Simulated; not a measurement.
**Vibrations at Si_Zn in ZnO (P6_3mc)**

Which modes are local to Si_Zn in ZnO (P6_3mc), and how do they shift with mass?

Method: plane-wave PAW DFT, PBE; finite-displacement force constants among the atoms nearest to a defect, the others at rest; PAW set soft_1.

**1. Set-up**

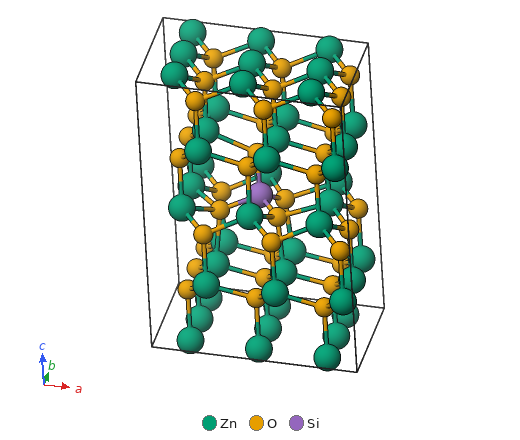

The cell as given, slightly off an axis (zinc teal, oxygen orange, silicon purple). Some periodic images of atoms are drawn too.

The cell holds 72 atoms: 35 Zn, 36 O and 1 Si. Its edges and angles: a = 9.840 Å, b = 9.840 Å, c = 10.588 Å, α = 90.0°, β = 90.0°, γ = 120.0°. It derives from ZnO (space group P6_3mc). Nearest the centre at fractional (0.444, 0.556, 0.001): Si34 at 0.00 Å, O48 at 1.68 Å, O16 at 1.68 Å, O40 at 1.68 Å, O35 at 1.68 Å, Zn41 at 3.28 Å, Zn9 at 3.28 Å, Zn33 at 3.28 Å. The cell carries charge +2.

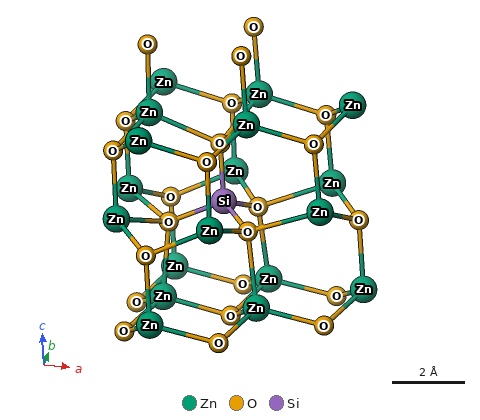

The atoms within 5 Å of the centre.

The cell's shortest repeat is 9.8 Å.

**2. Vibrational modes, charge +2**

Forces under small displacements give the force constants. A mode that lives on the defect needs only the atoms around it, at up to six displacements each.

The 5 atoms nearest to the defect's starting centre are displaced in turn, the others stay at rest.

Contents of phon.qp2/input.yaml:

```yaml
crystal:
  lattice:
    - [9.83988876, 0.0, 0.0]
    - [-4.91994438, 8.52159363, 0.0]
    - [0.0, 0.0, 10.58793678]
  atoms:
    - { symbol: Zn, position: [0.22152270903, 0.1096854737, 0.253092906] }
    - { symbol: Zn, position: [0.10959281218, 0.21548094977, 0.0025137684] }
    - { symbol: O, position: [0.11173632444, 0.22235284146, 0.18871020088] }
[... 3 atom lines left out ...]
    - { symbol: O, position: [0.11201425585, 0.22447485395, 0.69230231929] }
    - { symbol: O, position: [0.22247469395, 0.11159606614, 0.93813490526] }
    - { symbol: Zn, position: [0.21524691718, 0.44088095239, 0.24991972589] }
    - { symbol: Zn, position: [0.10959165483, 0.56063479399, 0.00251445143] }
    - { symbol: O, position: [0.11173989705, 0.55590165013, 0.18870896071] }
[... 1 atom line left out ...]
    - { symbol: Zn, position: [0.22444326209, 0.4454804088, 0.74559154831] }
[... 1 atom line left out ...]
    - { symbol: O, position: [0.11201629174, 0.55406004782, 0.69230229511] }
    - { symbol: O, position: [0.25788042365, 0.46219739281, 0.94958648525] }
[... 4 atom lines left out ...]
    - { symbol: Zn, position: [0.22176476351, 0.77811236363, 0.74808816873] }
[... 2 atom lines left out ...]
    - { symbol: O, position: [0.22247586974, 0.77739804659, 0.93813489209] }
[... 1 atom line left out ...]
    - { symbol: Zn, position: [0.43924048424, 0.21547753643, 0.0025137461] }
    - { symbol: O, position: [0.44397487289, 0.2223569157, 0.18870784989] }
[... 3 atom lines left out ...]
    - { symbol: O, position: [0.44581796744, 0.22447999655, 0.69230429939] }
[... 1 atom line left out ...]
    - { symbol: Zn, position: [0.55899409735, 0.44088572859, 0.24991758514] }
    - { symbol: Si, position: [0.44441320255, 0.55546520317, 0.00115805367] }
    - { symbol: O, position: [0.44441551053, 0.55546572367, 0.15968448718] }
[... 1 atom line left out ...]
    - { symbol: Zn, position: [0.55440067459, 0.44548786182, 0.74559166681] }
[... 1 atom line left out ...]
    - { symbol: O, position: [0.44441397139, 0.55547055894, 0.68748730524] }
    - { symbol: O, position: [0.53767837114, 0.46219973642, 0.94958491995] }
    - { symbol: Zn, position: [0.55898758545, 0.78462750666, 0.2499161469] }
    - { symbol: Zn, position: [0.43924125325, 0.89028778777, 0.00251498564] }
    - { symbol: O, position: [0.44397258063, 0.88814181005, 0.18870944371] }
[... 1 atom line left out ...]
    - { symbol: Zn, position: [0.55439624386, 0.77544058049, 0.74559582508] }
[... 1 atom line left out ...]
    - { symbol: O, position: [0.44581685559, 0.88786554416, 0.69230184076] }
    - { symbol: O, position: [0.53767638006, 0.74199765578, 0.9495851799] }
[... 9 atom lines left out ...]
    - { symbol: Zn, position: [0.78440120129, 0.56063454565, 0.00251312372] }
    - { symbol: O, position: [0.77752494518, 0.55590209622, 0.18870901358] }
[... 3 atom lines left out ...]
    - { symbol: O, position: [0.77540491863, 0.55406324437, 0.69230046736] }
[... 2 atom lines left out ...]
    - { symbol: Zn, position: [0.7844050391, 0.89028984931, 0.00251493669] }
    - { symbol: O, position: [0.7775196923, 0.88814004048, 0.18870947471] }
[... 1 atom line left out ...]
    - { symbol: Zn, position: [0.88970553943, 0.77811421746, 0.74808768793] }
[... 1 atom line left out ...]
    - { symbol: O, position: [0.77540238038, 0.88786374167, 0.69230160939] }
    - { symbol: O, position: [0.88827805523, 0.77739967558, 0.93813476069] }
  host:
    repeats: [3, 3, 2]
    atoms:
      - { symbol: Zn, position: [0.66666667, 0.33333333, 0.50145862] }
      - { symbol: Zn, position: [0.33333333, 0.66666667, 0.00145862] }
      - { symbol: O, position: [0.33333333, 0.66666667, 0.38054138] }
      - { symbol: O, position: [0.66666667, 0.33333333, 0.88054138] }
total_charge: 2
basis:
  ecutwfc: 420
  xc_grid: 2
hamiltonian:
  xc: pbe
  pseudopotentials: { kind: paw, paw: { folder: soft_1 } }
kpoints:
  mp_grid: { grid: [1, 1, 1] }
scf:
  occupations: { method: fermi_dirac, width: 0.01 }
  max_iter: 60
output: {}
checkpoint:
  read: "../qp2.relax_smeared.run"
  write: "../phon.qp2.run"
  compress: false
  write_wavefunctions: false
  write_every: 100000
phonons:
  supercell: [1, 1, 1]
  displaced_sites: [15, 33, 34, 39, 47]
```

Command:

```
$ dft run input.yaml --threads 4 --pin off --max-ram 7536MiB --backend cpu --events-out ev --progress --plain --runs-dir out
```

Numbers of over 12 decimals in the logs are rounded to 6 here.

The program printed:

```text
[... repeated set-up lines and file paths are left out, and long positions are rounded to six places ...]
Warning: the atoms were moved onto the symmetric positions of the space group found under crystal.symmetry.tolerance 1.0e-5 (fractional; [...]
Warning: checkpoint.read: the run can stay near the saved state's solution: 58 site(s) moved relative to the saved geometry (max |Δs| = 6.341e-6 fractional); [...]
Engine: dft, aarch64-unknown-linux-gnu
Pseudopotentials: kind: paw
Pseudopotential: Zn, paw, valence charge 12, recommended cutoff 420 eV (normal), soft_1/Zn.paw
Pseudopotential: O, paw, valence charge 6, recommended cutoff 420 eV (normal), soft_1/O.paw
Pseudopotential: Si, paw, valence charge 4, recommended cutoff 420 eV (normal), soft_1/Si.paw
Functional definition: PBE
  parameter kappa = 0.804
  parameter beta = 0.066725
  exchange = pbe_x(kappa = kappa, mu = beta*pi^2/3)
  correlation = pbe_c(beta = beta)
Crystal: 72 atoms, lattice volume = 887.815 Å³
Basis set: ecut = 420 eV, 17399 PW (Γ), exchange–correlation on 144×144×144 points (8 copies of the dense FFT grid, shifted against one another)
Bands: 391, of which v1, the nominal top of the filled ones, is band 319 counted from 1 (318 counted from 0)
Symmetry: 1 space group operations
k-points: 1
Non-local potential: Zn, projectors of the file, l = 0: 2, l = 1: 2, l = 2: 3, l = 3: 1
Non-local potential: O, projectors of the file, l = 0: 2, l = 1: 2, l = 2: 1
Non-local potential: Si, projectors of the file, l = 0: 2, l = 1: 2, l = 2: 1
PAW form: soft (Blöchl's): semilocal exchange-correlation on the pseudo side does not see the compensation charge
PAW one-centre angular grid: Zn, 590 points (default); XC on 64 Gauss nodes
PAW one-centre angular grid: O, 110 points (default); XC on 64 Gauss nodes
PAW one-centre angular grid: Si, 110 points (default); XC on 64 Gauss nodes
Initial density: read from a saved state, or passed on in memory by an earlier SCF of this step, an earlier step, the calling program or the single point that the run made first, carried with its atoms to this geometry
Initial wavefunctions: pseudopotential atomic-orbital guess
Functional: x = pbe(κ = 0.804, μ = 0.219515), c = pbe(β = 0.066725)
iter 1 solved again at ethr=5.63e-8 eV; its pass at ethr=3.10e-3 eV (dr2=3.59e-4 eV) is discarded
SCF iter   1: F=—  HF=-137260.037611 eV  |F-HF|=—  |Δ(HF+E_count)|=         —  Δρ=8.02e-6  dr2=2.25e-7  ethr=5.63e-8  ⟨swp⟩=3.0  Hψ=2909  notcnv=0
preconditioner: auto → Resta (q_TF=auto, 2.582 Å⁻¹)  ε∞=7.5  [insulator: Δε(μ)=0.670 eV  Ē_g=12.309 eV  σ=0.010 eV  W_gap=1.00  n_scr=242 (ndim 8)  ℏωp=31.5 eV  f_vac=0.047  D(μ)=0.00/eV (n_scr^D=0)  ε∞_Penn≈7.5]
SCF iter   2: F=—  HF=-137260.038471 eV  |F-HF|=—  |Δ(HF+E_count)|=   8.60e-4  Δρ=4.40e-6  dr2=8.28e-8  ethr=3.53e-11  ⟨swp⟩=3.0  Hψ=1027  notcnv=0
SCF iter   3: F=—  HF=-137260.038471 eV  |F-HF|=—  |Δ(HF+E_count)|=   8.24e-9  Δρ=2.44e-6  dr2=2.56e-8  ethr=1.30e-11  ⟨swp⟩=3.0  Hψ=803  notcnv=0
SCF iter   4: F=—  HF=-137260.038471 eV  |F-HF|=—  |Δ(HF+E_count)|=   1.98e-9  Δρ=6.73e-7  dr2=3.52e-9  ethr=4.01e-12  ⟨swp⟩=3.0  Hψ=658  notcnv=0
SCF iter   5: F=—  HF=-137260.038471 eV  |F-HF|=—  |Δ(HF+E_count)|=  4.66e-10  Δρ=2.83e-7  dr2=7.57e-10  ethr=1.00e-12  ⟨swp⟩=2.0  Hψ=673  notcnv=0
SCF iter   6: F=—  HF=-137260.038471 eV  |F-HF|=—  |Δ(HF+E_count)|=    0.00e0  Δρ=1.88e-7  dr2=3.16e-10  ethr=1.00e-12  ⟨swp⟩=1.0  Hψ=391  notcnv=0
SCF iter   7: F=-137260.038471 eV  HF=-137260.038471 eV  |F-HF|=2.91e-11  |Δ(HF+E_count)|=  2.91e-11  Δρ=5.78e-8  dr2=2.70e-11  ethr=1.00e-12  ⟨swp⟩=3.0  Hψ=1388  notcnv=0
SCF 1 converged in 7 iterations: F = -137260.038471 eV  dr2 = 2.70e-11
[...]
SCF 2 converged in 10 iterations: F = -137260.038411 eV  dr2 = 3.10e-12
[...]
SCF 3 converged in 10 iterations: F = -137260.038415 eV  dr2 = 3.56e-14
[...]
SCF 4 converged in 10 iterations: F = -137260.038436 eV  dr2 = 2.16e-12
[...]
SCF 5 converged in 10 iterations: F = -137260.038438 eV  dr2 = 4.91e-14
[...]
SCF 6 converged in 10 iterations: F = -137260.038440 eV  dr2 = 2.99e-12
[...]
SCF 7 converged in 10 iterations: F = -137260.038446 eV  dr2 = 5.32e-14
[...]
SCF 8 converged in 11 iterations: F = -137260.038361 eV  dr2 = 1.44e-12
[...]
SCF 9 converged in 9 iterations: F = -137260.038361 eV  dr2 = 3.12e-12
[...]
SCF 10 converged in 11 iterations: F = -137260.038360 eV  dr2 = 1.42e-12
[...]
SCF 11 converged in 9 iterations: F = -137260.038361 eV  dr2 = 3.33e-12
[...]
SCF 12 converged in 11 iterations: F = -137260.038371 eV  dr2 = 1.79e-12
[...]
SCF 13 converged in 9 iterations: F = -137260.038353 eV  dr2 = 3.75e-12
[...]
SCF 14 converged in 10 iterations: F = -137260.038449 eV  dr2 = 3.25e-12
[...]
SCF 27 converged in 10 iterations: F = -137260.038449 eV  dr2 = 5.51e-14
[...]
SCF 28 converged in 10 iterations: F = -137260.038404 eV  dr2 = 2.83e-12
[...]
SCF 29 converged in 9 iterations: F = -137260.038399 eV  dr2 = 3.40e-12
[...]
SCF 30 converged in 10 iterations: F = -137260.038440 eV  dr2 = 3.01e-12
[...]
SCF 31 converged in 10 iterations: F = -137260.038446 eV  dr2 = 5.36e-14
SCF converged after 7 iterations
Free energy (F): -137260.038471 eV
Harris-Foulkes:  -137260.038471 eV  (|F-HF|=2.91e-11)
Internal energy: -137260.038471 eV  (E = F + TS)
E sigma→0 (E₀):  -137260.038471 eV
Fermi energy:    7.049513 eV
--- Per-component energies (eV) ---
  E_band       = 846.142057
  E_kinetic    = 11183.246830
  E_local      = -79530.905854  (includes V_loc(G=0)·N_el)
  E_nonlocal   = 30790.411877
  E_hartree    = 29925.482966
  E_xc         = -5320.250568
  E_vxc        = -5045.986522  (∫ρ·V_xc dr)
  E_paw        = -72879.188872  (= ΣΔE_a)
  E_vpaw       = -16401.608443  (= ΣTr[D̂ρ^β])
  E_aug_tail   = 0.018242  (compensation charges beyond the density's cutoff)
  E_ewald      = -51428.853091
  E_smearing   = -0.000000  (= −TS)
  E_closure    = -0.000000  (closes the sum)
  E_deformation_potential = 27.098925  (in the stress; not in F)
  Σ components = -137260.038471   (vs F -137260.038471, Δ=0.00e0)
--- Forces (eV/Å), atoms counted from 1 ---
  atom   1  Zn     0.00000004    -0.00023137     0.00019274
  atom   2  Zn     0.00020685    -0.00009519    -0.00001379
  [... 6 atoms left out ...]
  atom   9  Zn    -0.00001218    -0.00000699    -0.00023979
  [... 3 atoms left out ...]
  atom  13  Zn    -0.00010012    -0.00005785     0.00005391
  [... 2 atoms left out ...]
  atom  16  O     -0.00067897    -0.00039188    -0.00129874
  [... 16 atoms left out ...]
  atom  33  Zn     0.00001206    -0.00000697    -0.00023988
  atom  34  Si    -0.00000038    -0.00000043     0.00381657
  atom  35  O     -0.00000000    -0.00000036    -0.00170368
  [... 4 atoms left out ...]
  atom  40  O      0.00067915    -0.00039200    -0.00129873
  atom  41  Zn    -0.00000002     0.00001401    -0.00023979
  [... 3 atoms left out ...]
  atom  45  Zn    -0.00000001     0.00011552     0.00005389
  [... 2 atoms left out ...]
  atom  48  O      0.00000002     0.00078476    -0.00129691
  [... 24 atoms left out ...]
  max |Σ_I F_I| component: 1.54e-5 eV/Å
--- Band table (eV) ---
  k-point 0: bands = ["-12.6628", "-11.5151", "-11.5151", "-11.4877", [... 383 left out ...] "15.5094", "15.5119", "15.5737", "15.5737"]
--- Phonons: 30 displaced members + reference (amplitude 0.0025 Å, Σ member SCF iterations 297) ---
  symmetry images taken by strict's conditions (phonons.symmetry_images: auto; settled by no image being taken that strict refuses)
  force constants formed among 5 of 72 sites (O 15, Si 33, O 34, O 39, O 47); the other 67 at rest. The modes move the named sites alone.
  the frequencies, the zero-point energy and the sums are of the block with the acoustic sum rule laid on its rows. Row sums over every site: 2.5e-3 eV/Å² at the most
  transpose residual: 1.7e-4 eV/Å²
  largest component of a force at the reference: 3.8e-3 eV/Å on a named site, 2.0e-3 eV/Å on a site at rest
  frequencies among the named sites at Γ of the cell (cm⁻¹): 209.95 209.95 213.74 265.13 272.88 272.89 383.38 383.39 468.86 469.42 469.43 728.14 772.51 772.51 775.86
  unstable modes among the named sites: 0
  frequencies as built, with no sum rule (cm⁻¹): 209.95 209.95 213.72 265.13 272.88 272.88 383.38 383.38 468.84 469.43 469.43 728.14 772.51 772.51 775.85
  zero-point energy: 0.413365 eV/cell   skipped modes (ω ≤ 0): 0
  not written: the harmonic force-constant file, the file of eigenvectors (these modes' are written with the force constants), the density of states and the dispersion, which are of every site
```

Run time: 9.8 min. Hardware: 4 threads of Arm Neoverse N1, shared host; peak memory 1.4 GiB; 38 min of CPU time.

Frequencies (cm⁻¹): 210, 210, 214, 265, 273, 273, 383, 383, 469, 469, 469, 728, 773, 773, 776.

The highest modes, neighbours within 0.3 cm⁻¹ together, with the atoms that hold the largest share of the mass-weighted motion:

```csv
mode (cm⁻¹),modes,mostly on,share
776,1,Si34 and 4 O,1.00
773,2,Si34 and 3 O,1.00
728,1,4 O atoms,1.00
469,2,4 O atoms,0.81
469,1,4 O atoms,0.81
383,2,4 O atoms,1.00
273,2,4 O atoms,1.00
265,1,3 O atoms,1.00
```

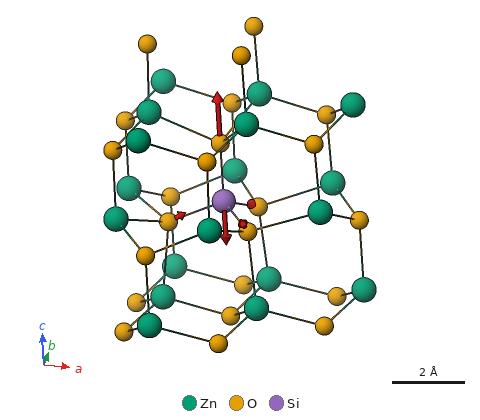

Displacements in the mode at 776 cm⁻¹; arrows are exaggerated.

The same force constants with one atom's mass changed (harmonic; one of equivalent atoms and modes; a selection: the three modes with most weight on each atom were tried, and rows pass where the shift fits the atom's share).

```csv
atom,mass (u),new mass (u),mode (cm⁻¹),with the new mass (cm⁻¹),old over new
O16,15.999,17.999,772,760,1.016
O48,15.999,17.999,728,714,1.020
O48,15.999,17.999,383,378,1.015
O16,15.999,17.999,273,267,1.022
O48,15.999,17.999,265,260,1.021
Si34,28.085,29.974,776,764,1.015
Si34,28.085,29.974,772,761,1.015
```

**3. Results**

```
atoms displaced      : 5
highest modes        : 776, 773 (2 modes), 728, 469 (2 modes) cm⁻¹
highest mode lies on : Si34 and 4 O, share 1.00
```

What this shows: The highest mode among the displaced atoms lies at 776 cm⁻¹, with a share of 1.00 on Si34 and 4 O. More than 3 % above the host's highest zone-centre mode (518 cm⁻¹, from a linear-response run of the host's unit cell, which may be at another functional or a lower cutoff, so it is good to some per cent) lie 776 cm⁻¹ (Si34 and 4 O), 773 cm⁻¹ (2 modes, Si34 and 3 O), 728 cm⁻¹ (4 O atoms). A mode above the host's spectrum can't spread into the crystal, and holding atoms can only lower the highest mode, so that one is local unless the host has higher modes off the zone centre. In the relaxed cell the nearest neighbours of Si34 are O35 at 1.68 Å, O40 at 1.68 Å and O16 at 1.68 Å. Limits: harmonic modes at zero temperature, the far atoms held, one cell of 72 atoms sampled at the zone centre, and PBE's own bond lengths, which move frequencies by a few per cent.

[Logs are printed without paths, hosts, clocks, repeated set-up lines and the standing remarks that a program may print on its own settings, such as how far it seeks lower states.]

[Hosts, paths, dates, database ids (printed as entryN), source tags and the programs' standing remarks are cut or masked in the printed files.]

[For some hosts the program warned that the k-mesh of the response run may be too coarse for force constants and the static dielectric constant; such warnings are not shown here.]
